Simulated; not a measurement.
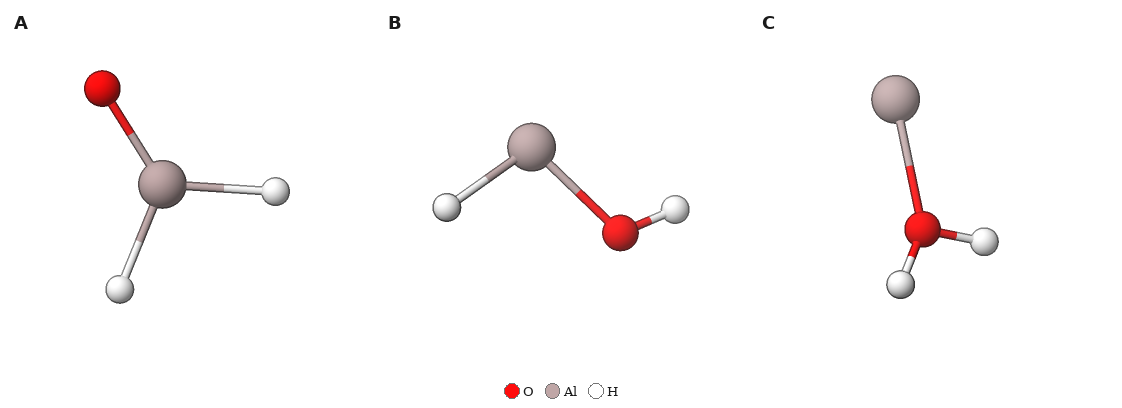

3 stationary structures of one formula. Charge −1, singlet. Geometries: PBE0-D4/def2-TZVPD. Electronic energies: PBE0-D4/def2-TZVPD, without zero-point energy. No frequency run is at hand to confirm each as a minimum.

Rank them by energy, lowest first.

B is lowest (Cs); A lies 0.5 kJ/mol above it (C2v), C lies 295.9 kJ/mol above it.

Timing: 3 timed runs behind this (inputs of 4 atoms) needed 6.5 to 21 s of wall time each, on 2 threads of Arm Neoverse V1. The hosts were shared with other jobs. The program was a development build.
